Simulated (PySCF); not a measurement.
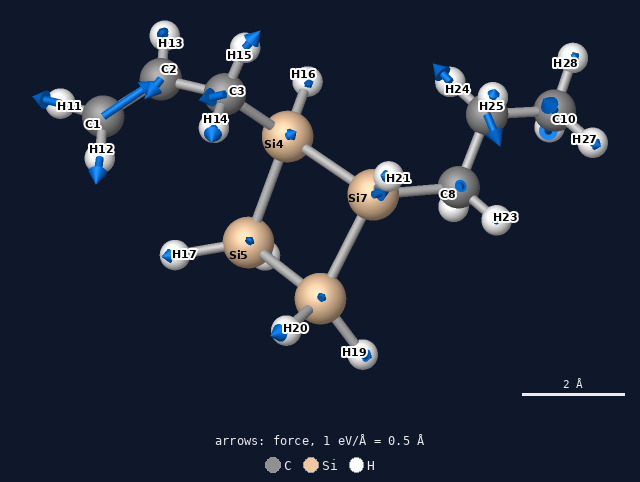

Starting geometry of C6H18Si4 with the computed forces as blue arrows. A ball-and-stick model, seen face on.

The start comes from GFN2-xTB. Its atoms were then displaced at random by about 0.01 Å.

Theory: PBE0-D3(BJ)/def2-SVP geometry optimisation, gas phase (PySCF 2.14.0, density-fitted response routines). 

What follows when this structure is relaxed?

Answer. It isn't relaxed: the largest force vector, on a C atom, is 2.51 eV/Å. The final displacements have little in common with the starting forces (cosine between the two patterns 0.02). An H atom moves most after the best rigid fit: 1.15 Å. Largest moves by element: H 1.15 Å, Si 0.53 Å, C 0.39 Å. Some distances before and after: H–Si 1.452 → 1.499 Å, C–H 1.057 → 1.093 Å, C–H 1.070 → 1.102 Å, H–Si 1.469 → 1.495 Å. Bond angles that change, for instance: C–Si–H 103.8° → 111.2°, H–Si–H 102.3° → 109.2°, C–Si–H 104.4° → 110.3°. Among other motions, torsion angles change about Si–Si by about 20°, Si–Si by about 20°. After 16 geometry steps the energy has fallen by 37.9 kJ/mol. Cost: 17 min on 1 thread of Intel(R) Xeon(R) Platinum 8375C CPU @ 2.90GHz (shared host).
